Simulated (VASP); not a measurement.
**Cu under uniaxial stress along [001]**

Wanted: the elastic response of Cu to uniaxial stress along [001], with a fit that predicts a row left out.

Main program and level: VASP 6.6.1; PBEsol; plane waves and PAW (Cu), in the first sound run; inputs show where later runs differ.

## Step 1: The starting structure

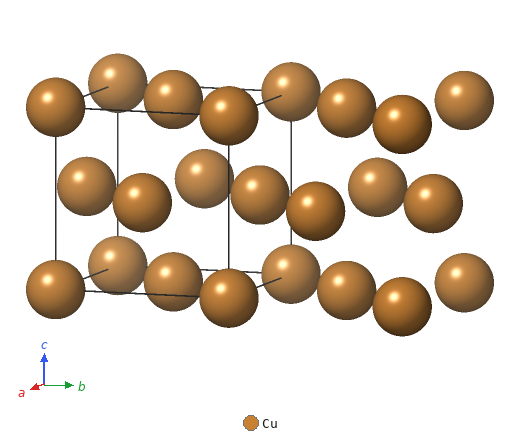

The starting structure, seen slightly off an axis (copper orange). 1×2×1 cells are drawn. This picture shows the conventional cell, with its axes. Some periodic images of atoms are drawn too.

Structure file:

```xyz
1
Lattice="0.0000 1.8050 1.8050 1.8050 0.0000 1.8050 1.8050 1.8050 0.0000" Properties=species:S:1:pos:R:3 pbc="T T T"
Cu    0.0000    0.0000    0.0000
```

## Step 2: Relax the crystal, PBEsol

The series starts from the cell that this level prefers, so that zero strain is near zero stress.

This step took 2 runs in a row; the last is shown.

Level: PBEsol; plane waves and PAW (Cu).

INCAR reads:

```
SYSTEM = Cu
PREC = Accurate
ENCUT = 450
EDIFF = 1E-07
NELM = 120
ISMEAR = 1
SIGMA = 0.15
LREAL = .FALSE.
ALGO = Normal
GGA = PS
NBANDS = 11
LASPH = .TRUE.
LORBIT = 11
LWAVE = .FALSE.
LCHARG = .FALSE.
KPAR = 8
IBRION = 2
NSW = 40
ISIF = 3
EDIFFG = -0.005
POTIM = 0.4
```

POSCAR reads:

```
Cu
1.0
    0.0000000000      1.7821378962      1.7821378962
    1.7821378962      0.0000000000      1.7821378962
    1.7821378962      1.7821378962      0.0000000000
Cu
1
Direct
    0.0000000000      0.0000000000      0.0000000000
```

KPOINTS reads:

```
Automatic mesh
0
Gamma
28 28 28
0 0 0
```

PAW data sets: Cu (PBE family, release 64).

Run with:

```console
$ mpirun -np 8 vasp_std
```

Output:

```text
[banner, memory and clock lines left out]
running    8 mpi-ranks, on    1 nodes
[...]
|                                                                             |
|           W    W    AA    RRRRR   N    N  II  N    N   GGGG   !!!           |
|           W    W   A  A   R    R  NN   N  II  NN   N  G    G  !!!           |
|           W    W  A    A  R    R  N N  N  II  N N  N  G       !!!           |
|           W WW W  AAAAAA  RRRRR   N  N N  II  N  N N  G  GGG   !            |
|           WW  WW  A    A  R   R   N   NN  II  N   NN  G    G                |
|           W    W  A    A  R    R  N    N  II  N    N   GGGG   !!!           |
|                                                                             |
|     For optimal performance we recommend to set                             |
|       NCORE = 2 up to number-of-cores-per-socket                            |
|     NCORE specifies how many cores store one orbital (NPAR=cpu/NCORE).      |
|     This setting can greatly improve the performance of VASP for DFT.       |
[...]
DAV:   4    -0.540699069728E+01   -0.56371E-02   -0.56364E-02 15199   0.242E+00
[...]
DAV:  10    -0.430815139657E+01   -0.80959E-05   -0.31757E-05 18991   0.934E-02    0.587E-03
DAV:  11    -0.430815249976E+01   -0.11032E-05   -0.52874E-07 15954   0.127E-02    0.335E-04
DAV:  12    -0.430815250655E+01   -0.67917E-08   -0.94935E-09  8323   0.172E-03
   1 F= -.43081525E+01 E0= -.43082761E+01  d E =-.430815E+01
[...]
N       E                     dE             d eps       ncg     rms          rms(c)
DAV:   1    -0.430832403834E+01   -0.17154E-03   -0.28853E-03 16134   0.121E+00    0.107E-01
DAV:   2    -0.430821062785E+01    0.11341E-03   -0.22818E-03 15837   0.935E-01    0.418E-02
DAV:   3    -0.430815981724E+01    0.50811E-04   -0.34739E-04 15830   0.376E-01    0.150E-02
DAV:   4    -0.430815522691E+01    0.45903E-05   -0.55300E-06 16698   0.245E-02    0.524E-04
DAV:   5    -0.430815518340E+01    0.43512E-07   -0.32640E-08  9666   0.187E-03
   2 F= -.43081552E+01 E0= -.43082790E+01  d E =-.267685E-05
 trial-energy change:   -0.000003  1 .order   -0.000002   -0.000006    0.000002
 step:   0.8295(harm=  0.7831)  dis= 0.00000  next Energy=    -4.308155 (dE=-0.282E-05)
 reached required accuracy - stopping structural energy minimisation
```

Run time: 7.6 s. Hardware: 8 MPI ranks of Intel Xeon 6975P-C (Granite Rapids), shared host; peak memory 1.3 GiB; 46 s of CPU time.

Lines that name or quote the potential files are left out of all logs, and their timing lines are given in words.

OUTCAR, selected parts (step 2):

```text
  Total        0.0020279      0.0020279      0.0020279      0.0000000     -0.0000000     -0.0000000
  in kB        0.2872514      0.2872514      0.2872514      0.0000000     -0.0000000     -0.0000000
  external PRESSURE =       0.2872514 kB  Pullay stress =       0.0000000 kB

 POSITION                                       TOTAL-FORCE (eV/Angst)
 -----------------------------------------------------------------------------------
      1.78163      1.78163     -0.00000         0.000000      0.000000      0.000000
 -----------------------------------------------------------------------------------
    total drift:                                0.000000      0.000000     -0.000000

  FREE ENERGIE OF THE ION-ELECTRON SYSTEM (eV)
  ---------------------------------------------------
  free  energy   TOTEN  =        -4.3081551834 eV

  energy  without entropy=       -4.3085265716  energy(sigma->0) =       -4.30827898

 reached required accuracy - stopping structural energy minimisation

[... 3 further parts left out ...]
[key lines of the parts left out:]
E-fermi :   7.9510
```

Read from the output:

- energy(sigma→0) of the program: -4.3083 eV
- stress, compression positive: xx, yy, zz 0.03, 0.03, 0.03 GPa
- volume: 11.311 Å³
- ionic steps: 2

## Step 3: Strain across the axis, PBEsol

One member in full: the axis is strained by 2 %, and the two directions across it are strained alike until their mean stress is under 0.012 GPa or five steps are spent.

This step took 3 runs, each at a new trial strain with the atoms of the one before; the last is shown.

Level: PBEsol; plane waves and PAW (Cu).

Edit INCAR of step 2 so:

```diff
@@ -15,7 +15,7 @@
 LCHARG = .FALSE.
-KPAR = 8
-IBRION = 2
-NSW = 40
-ISIF = 3
-EDIFFG = -0.005
-POTIM = 0.4
+KPAR = 2
+IBRION = 1
+NSW = 25
+ISIF = 2
+EDIFFG = -0.004
+POTIM = 0.3
```

POSCAR reads:

```
Cu
1.0
    0.0000000000      1.7681486840      1.8172670490
    1.7681486840      0.0000000000      1.8172670490
    1.7681486840      1.7681486840      0.0000000000
Cu
1
Direct
    0.0000000000      0.0000000000      0.0000000000
```

KPOINTS is that of step 2.

Run with:

```console
$ mpirun -np 2 vasp_std
```

Output:

```text
[banner, memory and clock lines left out]
running    2 mpi-ranks, on    1 nodes
[...]
[... a notice as in an earlier step ...]

 LDA part: xc-table for (Slater+PW92), standard interpolation
 POSCAR, INCAR and KPOINTS ok, starting setup
[...]
entering main loop
       N       E                     dE             d eps       ncg     rms          rms(c)
DAV:   1     0.367998407240E+02    0.36800E+02   -0.50279E+03 39611   0.151E+03
DAV:   2    -0.448138155336E+01   -0.41281E+02   -0.38387E+02 36783   0.192E+02
DAV:   3    -0.539874860411E+01   -0.91737E+00   -0.90984E+00 40809   0.356E+01
DAV:   4    -0.540434059432E+01   -0.55920E-02   -0.55912E-02 39858   0.242E+00
[...]
DAV:  10    -0.430693295691E+01   -0.80057E-05   -0.32547E-05 50285   0.945E-02    0.590E-03
DAV:  11    -0.430693404298E+01   -0.10861E-05   -0.52744E-07 41689   0.129E-02    0.337E-04
DAV:  12    -0.430693405078E+01   -0.77985E-08   -0.94251E-09 21750   0.171E-03
   1 F= -.43069341E+01 E0= -.43070429E+01  d E =-.430693E+01
 BRION: g(F)=  0.000E+00 g(S)=  0.000E+00
 reached required accuracy - stopping structural energy minimisation
```

The job ended after 29 s (2 MPI ranks; peak memory 0.51 GiB; 57 s of CPU time).

Parts of OUTCAR (step 3):

```text
  Total       -0.0000201     -0.0000201     -0.1493232      0.0000000     -0.0000000     -0.0000000
  in kB       -0.0028336     -0.0028336    -21.0548163      0.0000000     -0.0000000     -0.0000000
  external PRESSURE =      -7.0201612 kB  Pullay stress =       0.0000000 kB

 POSITION                                       TOTAL-FORCE (eV/Angst)
 -----------------------------------------------------------------------------------
      0.00000      0.00000      0.00000         0.000000      0.000000      0.000000
 -----------------------------------------------------------------------------------
    total drift:                                0.000000     -0.000000      0.000000

  FREE ENERGIE OF THE ION-ELECTRON SYSTEM (eV)
  ---------------------------------------------------
  free  energy   TOTEN  =        -4.3069340508 eV

  energy  without entropy=       -4.3072605931  energy(sigma->0) =       -4.30704290

[... 1 part as in an earlier step ...]

[... 3 further parts left out ...]
[key lines of the parts left out:]
E-fermi :   7.8934
```

This run gave:

```
energy(sigma→0) of the program : -4.3070 eV
stress, compression positive   : xx, yy, zz 0.00, 0.00, -2.11 GPa
ionic steps                    : 1
```

## Step 4: The table

The other members went through these steps as far as the tables show, with the same cutoff and, step by step, the same mesh; 27 runs are not shown. The session took 0.55 core hours (wall time by ranks) on a shared machine.

```csv
strain along the axis (%),strain across the axis (%),"stress along the axis, tension positive (GPa)",energy above the unstrained row (meV/atom)
-2.000,0.858,-1.772,1.536
-1.500,0.636,-1.388,0.931
-1.000,0.420,-0.975,0.470
-0.500,0.212,-0.509,0.145
0,0.011,-0.008,0.000
0.500,-0.188,?,?
1.000,-0.384,1.009,0.227
1.500,-0.573,1.550,0.611
2.000,-0.757,2.105,1.192
```

## Step 5: A fit to the known rows

Fitting a parabola to the 8 known rows (e: strain in %) gives stress = 0.04733 e² + 0.9759 e − 0.02474 in GPa; the residuals are 0.013 GPa r.m.s.

For the withheld row, e = 0.5, the fit gives 0.475 GPa.

## Step 6: Checking the prediction

The calculation gives 0.497 GPa, so the prediction is 0.022 GPa too low, within twice the residual of the fit.

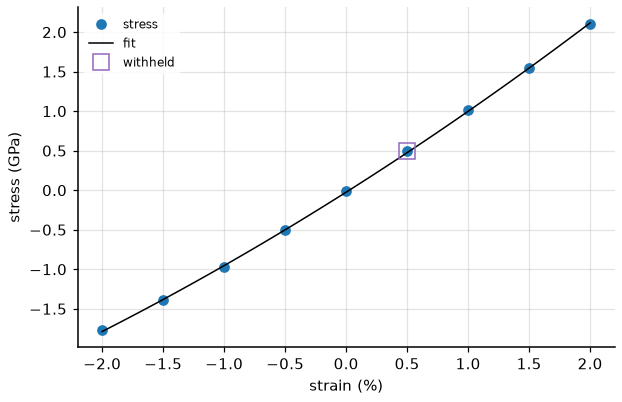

The rows, the fit and the withheld row.

Slopes at zero strain, from cubics through all rows: strain ratio -0.401, stress over strain 100 GPa.

## Step 7: Results

| Property | Result |
| --- | --- |
| error of the predicted stress | -0.022 GPa |
| Poisson ratio | 0.401 |
| Young's modulus along the axis | 100 GPa |

What this shows: As a check, the curvature of the energy gives 98 GPa for the same modulus (energy per volume = E/2 × strain²), 2 % from the slope of the stress. The energy also has a linear term worth 0.18 GPa that the stress column lacks, a mark of the finite basis or of the smearing. These are static values: temperature and zero-point motion are left out. In a metal the slopes also depend on mesh and smearing, which were held through the series.

[Lines on the potential files, build, host, timing and source positions are cut from VASP's logs without a mark.]

[Logs are printed without paths, hosts, clocks, repeated set-up lines and the standing remarks that a program may print on its own settings, such as how far it seeks lower states.]

[Hosts, paths, dates, database ids (printed as entryN), source tags and the programs' standing remarks are cut or masked in the printed files.]

[In band tables of VASP the shares of atoms and orbitals are scaled to a sum of 1 inside the atoms' spheres.]
